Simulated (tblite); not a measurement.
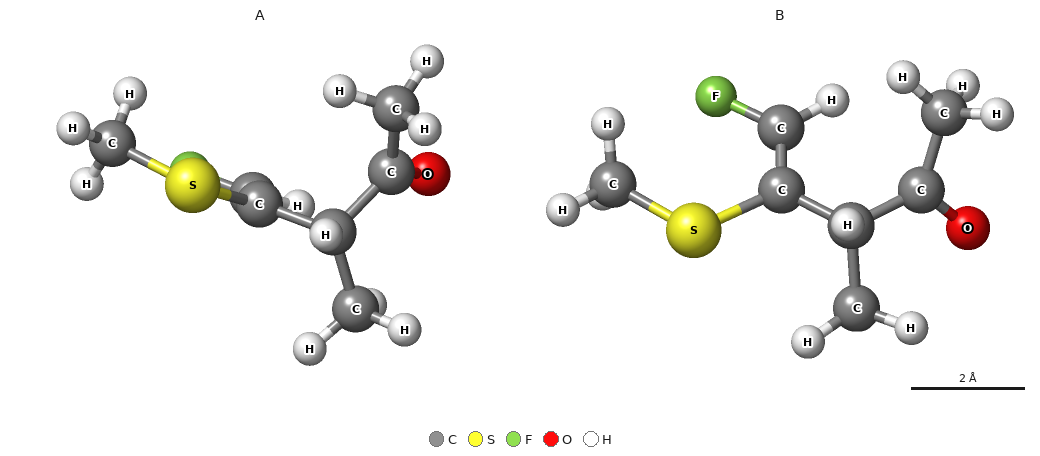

Two geometries of C₇H₁₁FOS, drawn at one scale. One is the start of a relaxation, the other its converged end. The picture is a ball-and-stick view, seen face on.

All numbers below come from GFN2-xTB geometry optimisation, gas phase (tblite 0.8.0). 

Which of the two is the end point?

Structure A is the relaxed one. An H atom moves most after the best rigid fit: 2.23 Å. Largest moves by element: H 2.23 Å, F 1.65 Å, C 1.44 Å, O 1.12 Å, S 1.07 Å. Among the contacts that change: C–C 1.448 → 1.530 Å, C–O 1.253 → 1.203 Å, C–H 1.134 → 1.085 Å, C–C 1.479 → 1.515 Å. Bond angles that change, for instance: C–C–C 126.2° → 114.0°, S–C–C 117.7° → 128.8°, C–C–C 116.3° → 105.6°. Among other motions, groups turn about C–C by about 65°, C–C by about 40°, C–C by about 25°. Over 197 geometry steps the energy falls by 92.6 kJ/mol.

Timing: the GFN2-xTB geometry optimisation behind this (21 atoms in its input) took 1.9 s (wall time) on one thread of Arm Neoverse V1, with a peak memory of 0.18 GiB. The host was shared with other jobs, which can slow a run.
